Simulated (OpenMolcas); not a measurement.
## Geometry relaxation, with input and output: InF (part 1 of 3)

InF, SMILES [F][In], computed with CASSCF/ANO-R1, sfX2C (OpenMolcas 26.06).

The geometry comes from this level: PBE0-D4/def2-TZVP.

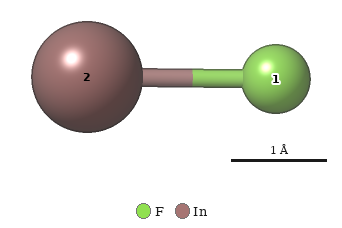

Figure 1. The input geometry (ball-and-stick view, seen on its broad side; atoms are numbered from 1 in the order of the input). Sticks mark near contacts. Bond lengths as drawn: F–In 1.99 Å.

**Summary**

| quantity | value |
| --- | --- |
| outcome | converged |
| total energy | −5977.966553 hartree |
| CASSCF energy | −5977.966553 hartree |
| basis functions | 57 |
| hardware | 1 thread of Arm Neoverse V1, 112 GiB of memory available, shared host |
| wall time | 31 s |
| peak memory | 0.28 GiB |

**Input file**
```
* FIn CASSCF
>>> EXPORT MOLCAS_PRINT=2
&GATEWAY
Coord
2
bohr
F      0.00000000     0.00000000     0.03006554
In     0.00000000     0.00000000     3.79755583
Basis = ANO-R1
Group = NoSym
RICD
>>> COPY $CurrDir/step2.RasOrb $Project.RasOrb
>>> EXPORT MOLCAS_MAXITER=40
>>> Do While
&SEWARD
&RASSCF
FileOrb = $Project.RasOrb
Spin = 1
Nactel = 6 0 0
Inactive = 26
Ras2 = 5
OrbListing = Nothing
OrbAppear = Compact
&SLAPAF
>>> EndDo
```

Launched with:
```bash
export MOLCAS_MEM=1860
pymolcas step14.input > step14.log
```

**What the program printed**
```
--- Start Module: gateway ---

                                              &GATEWAY

                       available to each process: 1.9 GB of memory, 1 thread

++    Symmetry information:
      ---------------------

                    Character Table for C1

                             E
                    a        1  x, y, xy, Rz, z, xz, Ry, yz, Rx, I
--

++    Basis set information:
      ----------------------

      Basis set label: F.ANO-R...3S2P1D.

      Electronic valence basis set:
      ------------------
      Associated Effective Charge   9.000000 au
      Associated Actual Charge      9.000000 au
      Nuclear Model: Finite nucleus - Gaussian distribution
        Gaussian exponent, Xi/bohr**(-2):  5.35469E+08

      Shell  nPrim  nBasis  Cartesian Spherical Contaminant
         s      13       3        X
         p       8       2        X
         d       4       1                 X

      Basis set label: IN.ANO-R...6S5P3D1F.

      Electronic valence basis set:
      ------------------
      Associated Effective Charge  49.000000 au
      Associated Actual Charge     49.000000 au
      Nuclear Model: Finite nucleus - Gaussian distribution
        Gaussian exponent, Xi/bohr**(-2):  1.95486E+08

      Shell  nPrim  nBasis  Cartesian Spherical Contaminant
         s      23       6        X
         p      18       5        X
         d      12       3                 X
         f       6       1                 X
--

++    Molecular structure info:
      -------------------------

                    ************************************************
                    **** Cartesian Coordinates / bohr, angstrom ****
                    ************************************************

     Center  Label                x              y              z                     x              y              z
        1      F1               0.000000       0.000000       0.030066              0.000000       0.000000       0.015910
        2      IN2              0.000000       0.000000       3.797556              0.000000       0.000000       2.009580
--

            Nuclear Potential Energy            117.05405085 au

--- Stop Module: gateway /rc=_RC_ALL_IS_WELL_ ---
--- Module gateway spent 6 seconds ---

>>> COPY step2.RasOrb step14.RasOrb

>>> EXPORT MOLCAS_MAXITER = 40

--- Start Module: seward ---

                                              &SEWARD

                       available to each process: 1.9 GB of memory, 1 thread

               SEWARD will generate:
                  Multipole Moment integrals up to order  2
                  Kinetic Energy integrals
                  Nuclear Attraction integrals (finite nuclei - Gaussian type)
                  One-Electron Hamiltonian integrals
                  Velocity integrals
                  Relativistic X2C integrals
                  Orbital angular momentum around (  0.0000   0.0000   3.2630 )
                  Velocity quadrupole around (  0.0000   0.0000   3.2630 )
                  Atomic mean-field integrals
                  RI decomposed two-electron repulsion integrals stored Cholesky style
                   - acCD auxiliary basis
                   - CD Threshold:   1.00E-04

                   Integrals are discarded if absolute value <: 1.00E-14
                   Integral cutoff threshold is set to       <: 1.00E-16

            Nuclear Potential Energy            117.05405085 au

      Basis set specifications :
      Symmetry species         a
      Basis functions           57

--- Stop Module: seward /rc=_RC_ALL_IS_WELL_ ---
--- Module seward spent 2 seconds ---

--- Start Module: rasscf ---

                                              &RASSCF

                       available to each process: 1.9 GB of memory, 1 thread

      Header of the ONEINT file:
      --------------------------

      OrdInt status: non-squared

      Cartesian coordinates in angstrom:
      -----------------------------------------------------
      No.  Label        X            Y            Z
      -----------------------------------------------------
       1   F1         0.00000000   0.00000000   0.01591000
       2   IN2        0.00000000   0.00000000   2.00958000
      -----------------------------------------------------
      Nuclear repulsion energy =  117.05405085

++    Wave function specifications:
      -----------------------------

      Number of closed shell electrons          52
      Number of electrons in active shells       6
      Max number of holes in RAS1 space          0
      Max nr of electrons in RAS3 space          0
      Number of inactive orbitals               26
      Number of active orbitals                  5
      Number of secondary orbitals              26
      Spin quantum number                      0.0
      State symmetry                             1
--

++    Orbital specifications:
      -----------------------

      Symmetry species                           1
                                                 a
      Frozen orbitals                            0
      Inactive orbitals                         26
      Active orbitals                            5
      RAS1 orbitals                              0
      RAS2 orbitals                              5
      RAS3 orbitals                              0
      Secondary orbitals                        26
      Deleted orbitals                           0
      Number of basis functions                 57
--

++    CI expansion specifications:
      ----------------------------

      Number of CSFs                            50
      Number of spin combinations               55
      Number of determinants                   100
      Number of root(s) required                 1
      Root chosen for geometry opt.              1
      CI root used                               1

      highest root included in the CI            1
      max. size of the explicit Hamiltonian     50
--

++    Optimization specifications:
      ----------------------------

      RASSCF algorithm: LK RI/DF
      Maximum number of macro iterations       200
      Maximum number of SX iterations          100
      Threshold for RASSCF energy            1.000E-08
      Threshold for max MO rotation          1.000E-01
      Threshold for max BLB element          1.000E-04
      Level shift parameter                  5.000E-01
      Make Quasi-Newton update
--

      The MO-coefficients are taken from the file:
      step14.RasOrb
      Title: RASSCF average (pseudo-natural) orbitals

      Total molecular charge    0.00

      ************************************************************************************************************************
      *                                            Wave function control section                                             *
      ************************************************************************************************************************

                                         RASSCF iterations: Energy and convergence statistics
                                         ----------------------------------------------------

          iter iter root      energy       change     param      element    value   shift minimum  type update hh:mm:ss
 Nr of preliminary CI iterations:   1
 ###############################################################################
 ###    WARNING: Large orbital rotation.                                     ###
 ###############################################################################
      Molecular orbital  26 of symmetry 1 MO space 1  weight is    0.168247
 ###############################################################################
 ###    WARNING: Large orbital rotation.                                     ###
 ###############################################################################
      Molecular orbital  29 of symmetry 1 MO space 2  weight is    0.164006
      Total energies have been shifted. Add                -5000.00 au
        1   1   31    1  -977.88542834    0.00E+00  -9.12E-01*  28  38 1  1.16E-01*  0.01   0.00    SX    NO    0:00:00
        2   1   13    1  -977.93650035   -5.11E-02* -1.28E-01*  26  33 1  3.64E-02*  0.06   0.00    SX    NO    0:00:00
        3   1   16    1  -977.94740506   -1.09E-02* -1.23E-01*  26  33 1  2.67E-02*  0.06   0.00    SX    NO    0:00:00
        4   1   16    1  -977.95513790   -7.73E-03* -1.13E-01*  27  39 1 -1.59E-02*  0.05   0.00    SX    NO    0:00:00
        5   1   17    1  -977.95963674   -4.50E-03*  1.45E-01*  27  39 1 -1.47E-02*  0.04   1.87    QN   YES    0:00:00
        6   1   11    1  -977.96344781   -3.81E-03*  1.42E-01*  28  38 1  1.46E-02*  0.00   1.31    QN   YES    0:00:00
        7   1   12    1  -977.96449271   -1.04E-03*  2.59E-01*  28  38 1  9.58E-03*  0.00   1.62    QN   YES    0:00:00
        8   1   12    1  -977.96519729   -7.05E-04* -3.24E-01*   7  33 1 -5.91E-03*  0.00   1.51    QN   YES    0:00:00
        9   1   12    1  -977.96568842   -4.91E-04* -2.58E-01*   7  33 1 -8.15E-03*  0.00   1.45    QN   YES    0:00:00
       10   1   12    1  -977.96591116   -2.23E-04* -1.35E-01*   7  33 1 -6.25E-03*  0.00   1.25    QN   YES    0:00:00
       11   1   11    1  -977.96598495   -7.38E-05* -1.09E-01*  26  42 1 -1.95E-03*  0.00   1.39    QN   YES    0:00:00
       12   1   12    1  -977.96602066   -3.57E-05*  2.90E-02    7  33 1  1.47E-03*  0.00   1.13    QN   YES    0:00:00
       13   1   11    1  -977.96602830   -7.64E-06*  2.54E-02    7  33 1  9.50E-04*  0.00   1.53    QN   YES    0:00:00
       14   1   10    1  -977.96602935   -1.04E-06* -1.14E-02   26  42 1  5.27E-04*  0.00   0.60    QN   YES    0:00:00
       15   1    9    1  -977.96603013   -7.84E-07* -3.22E-03   26  42 1  2.66E-04*  0.00   1.23    QN   YES    0:00:00
       16   1    7    1  -977.96603028   -1.49E-07* -1.61E-03   26  42 1  3.99E-05   0.00   1.01    QN   YES    0:00:00
       17   1    7    1  -977.96603030   -1.93E-08* -4.71E-03   26  42 1  6.92E-05   0.00   1.46    QN   YES    0:00:00
       18   1    9    1  -977.96603028    2.30E-08* -1.82E-03   26  42 1 -1.66E-04*  0.00   0.44    LS   YES    0:00:00
       19   1    7    1  -977.96603031   -3.14E-08* -2.71E-03   29  42 1 -1.64E-05   0.00   2.50    LS   YES    0:00:00
       20   1    8    1  -977.96603030    5.76E-09  -1.24E-03   26  42 1  1.13E-04*  0.00   0.49    QN   YES    0:00:00
       21   1    7    1  -977.96603031   -1.17E-08* -1.11E-04   26  42 1 -7.78E-06   0.00   0.95    QN   YES    0:00:00
       22   1    5    1  -977.96603031    1.25E-10  -1.36E-04   26  42 1  1.81E-05   0.00   0.21    QN   YES    0:00:00
      Convergence after 22 iterations
       23   1    5    1  -977.96603031   -1.64E-10  -1.36E-04   26  42 1  1.36E-05   0.00   0.21    QN   YES    0:00:00

      ************************************************************************************************************************
                                                      Wave function printout:
                       occupation of active orbitals, and spin coupling of open shells (u,d: Spin up or down)
      ************************************************************************************************************************

      Note: transformation to natural orbitals
      has been made, which may change the order of the CSFs.

      printout of CI-coefficients larger than  0.05 for root  1
      energy=   -5977.966030
      conf/sym  11111     Coeff  Weight
             1  22200  -0.99229 0.98464
            26  20202   0.06187 0.00383
            30  ud2ud   0.05536 0.00306
            35  02220   0.06187 0.00383
            41  uu2dd  -0.06538 0.00427

      Natural orbitals and occupation numbers for root  1
      sym 1:   1.984740   1.984740   1.999634   0.015443   0.015443

      ************************************************************************************************************************
      *                                                    Final results                                                     *
      ************************************************************************************************************************

++    Final optimization conditions:
      ------------------------------

      Average CI energy                           -5977.96603031
      RASSCF energy for state  1                  -5977.96603031
      Super-CI energy                                -0.00000000
      RASSCF energy change                           -0.00000000
      Max change in MO coefficients              -1.331E-04
      Max non-diagonal density matrix element    -1.357E-04
      Maximum BLB matrix element                  1.357E-05
      (orbital pair  26,  42 in symmetry   1)
      Norm of electronic gradient            2.740E-05
--

      Final state energy(ies):
      ------------------------

::    RASSCF root number  1 Total energy:  -5977.96603031
      Von Neumann Entropy (Root   1) =  0.13056

      Mulliken population analysis for root number:  1
      -----------------------------------------------

++    Molecular charges:
      ------------------

      Mulliken charges per centre
      ---------------------------

                F1      IN2
      Total    9.6571 48.3429

      N-E     -0.6571  0.6571

      Total electronic charge=   58.000000
```
